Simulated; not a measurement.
A series of calculations on Si₂H₆OF₂

Part 1: Relaxation

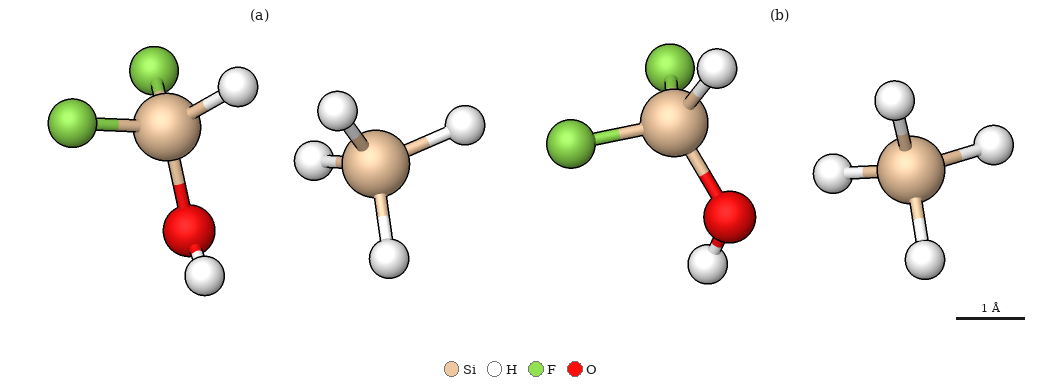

The structure of Si$_{2}$H$_{6}$OF$_{2}$ before (left) and after (right) a relaxation, at one scale.

The picture is a ball-and-stick view, seen at a tilt.

The run was meant to prepare an end point of a later path (reaction) calculation, from a guessed geometry; whether the relaxed structure still is that end point isn't judged here.

Level of theory: RKS BHLYP-D4/def2-SVP.

Input
```yaml
crystal:
  periodic: [false, false, false]
  atoms:
    - { symbol: Si, position_ang: [-0.190424, 0.285273, -0.065784] }
    - { symbol: H, position_ang: [-0.218593, 0.390962, 1.387088] }
    - { symbol: F, position_ang: [1.269304, 0.603498, -0.615547] }
    - { symbol: F, position_ang: [-1.174136, 1.372051, -0.704275] }
    - { symbol: O, position_ang: [-0.565936, -1.202585, -0.608043] }
    - { symbol: H, position_ang: [-1.370986, -1.636929, -0.335545] }
    - { symbol: Si, position_ang: [1.502177, -2.329444, 1.368373] }
    - { symbol: H, position_ang: [0.445907, -3.359364, 1.248007] }
    - { symbol: H, position_ang: [2.188785, -2.1356, 0.075163] }
    - { symbol: H, position_ang: [2.483076, -2.767884, 2.390912] }
    - { symbol: H, position_ang: [0.888326, -1.067278, 1.800252] }
basis:
  gaussian: { orbitals: def2-SVP }
hamiltonian:
  xc: { name: BHLYP }
  dispersion: d4
relax:
  f_tol: 0.03
  max_steps: 50
output:
  orbitals: {}
```

Command:
```bash
dft run input.yaml --threads 4 --pin off --max-ram 5120MiB --backend cpu --events-out ev --progress --plain --runs-dir out
```

**Describe what moved and what it gained.**

After 20 accepted moves (24 points after the start) the energy has fallen by 6.41 kcal/mol. The largest force component goes from 0.45 to 0.027 eV/Å. The line search rejected the trial steps at points 9, 11, 14, 22 of the run, counted from 0. The forces were under the threshold at step 10 (counted from 0), but the run went on from there. The largest move after the best rigid fit is that of H2, 0.80 Å. Largest moves by element: H 0.80 Å, O 0.62 Å, F 0.47 Å, Si 0.31 Å. Some distances before and after: Si1–Si7 3.429 → 3.959 Å, Si7–H11 1.468 → 1.480 Å, Si1–F3 1.592 → 1.598 Å, Si1–H2 1.457 → 1.452 Å. Bond angles that change, for instance: F3–Si1–O5 106.2° → 110.5°, H2–Si1–O5 113.2° → 109.7°. Among other motions, groups turn about Si1–O5 by about 120°. Cost: 41 s on 4 threads of Arm Neoverse V1, with other jobs on the host, peak memory 0.25 GiB.

Part 2: Relaxation

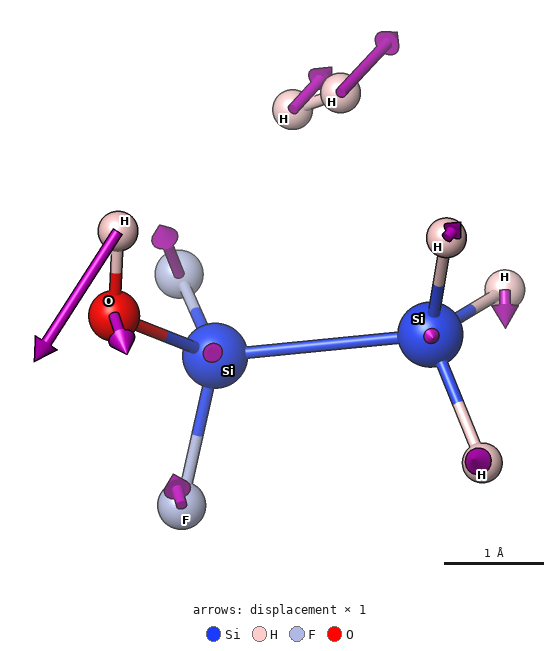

This is a relaxation of Si2H6OF2. The starting structure is drawn; purple arrows show the displacements, at their true length. The two geometries are superimposed by the best rigid fit.

A ball-and-stick model, seen face on.

The run was meant to prepare an end point of a later path (reaction) calculation, from a guessed geometry; whether the relaxed structure still is that end point isn't judged here.

Computed with RKS BHLYP-D4/def2-SVP. Settings: no spin polarisation; force threshold 0.03 eV/Å; at most 50 steps.

Atoms of which element are displaced furthest, and by how much?

Answer. Hydrogen: up to 1.59 Å, against 0.87 Å for fluorine.

Describe the change and its energy.

Answer. The largest move after the best rigid fit is that of an H atom, 1.59 Å. Largest moves by element: H 1.59 Å, F 0.87 Å, O 0.60 Å, Si 0.24 Å. Near-neighbour distances that change, for instance: Si–Si 2.255 → 2.321 Å, H–H 0.713 → 0.754 Å, F–Si 1.599 → 1.608 Å, H–Si 1.483 → 1.479 Å. Bond angles that change, for instance: O–Si–Si 115.1° → 110.3°, F–Si–O 105.3° → 109.7°. Among other motions, groups turn about O–Si by about 125°, Si–Si by about 35°. After 27 accepted moves (28 points after the start) the energy has fallen by 0.302 eV. The largest force component goes from 1.5 to 0.023 eV/Å. The line search rejected the trial step at point 24 of the run, counted from 0. The forces were under the threshold at step 26 (counted from 0), but the run went on from there. The run took 45 s on 4 threads of Arm Neoverse V1, with other jobs on the host, peak memory 0.25 GiB.

Limits of the set-up: the start holds two separate molecules, 2.2 Å apart at their closest, whose relative position is a soft coordinate.

Part 3: Path

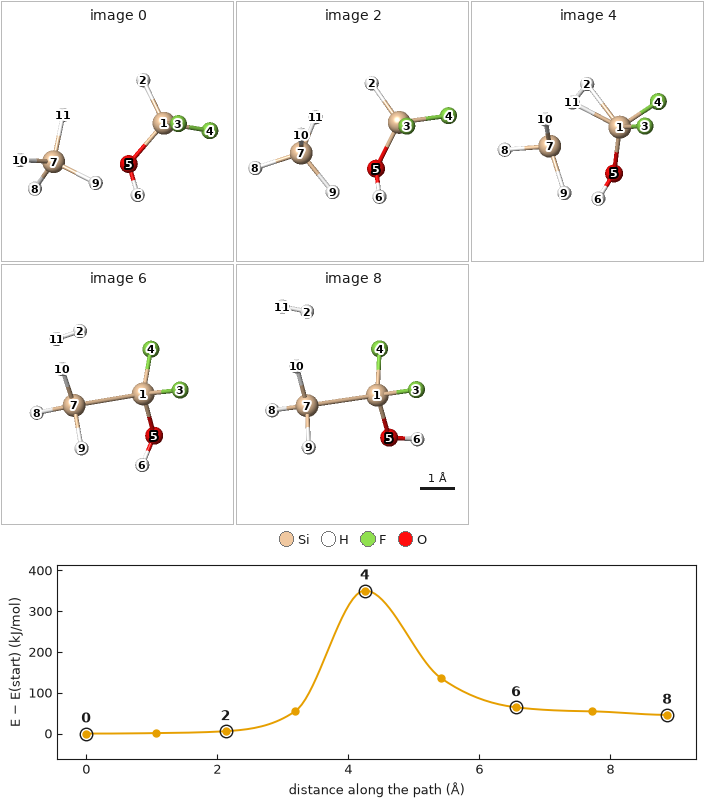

A search for the minimum-energy path of Si2H6OF2, made up at the start of SiH2OF2 and SiH₄ by the nudged elastic band. Images are numbered from 0 (start) to 8 (end). A ball-and-stick model, seen at a tilt.

Computed with an electronic-structure code, RKS BHLYP-D4/def2-SVP. Set-up: 7 movable images; climbing image; force threshold 0.03 eV/Å; iteration limit 60; starting path through a guess of the saddle point.

Read off the barrier and say what moves.

Answer. The highest point, image 4, lies 350.8 kJ/mol above the start and 304.9 kJ/mol above the end; the end is at +45.9 kJ/mol relative to the start. Breaking: Si1–H2 (1.45 → 1.71 at the top → 3.36 Å), Si7–H11 (1.48 → 1.99 at the top → 3.52 Å). Forming: H2–H11 (3.17 → 1.01 at the top → 0.75 Å), Si1–Si7 (3.96 → 2.61 at the top → 2.32 Å). The band is converged. At the top, the vibrational analysis gives one imaginary mode (1465i cm⁻¹), as a transition state must have.

Limits of the set-up: the start holds two separate molecules, 3.0 Å apart at their closest, whose relative position is a soft coordinate.
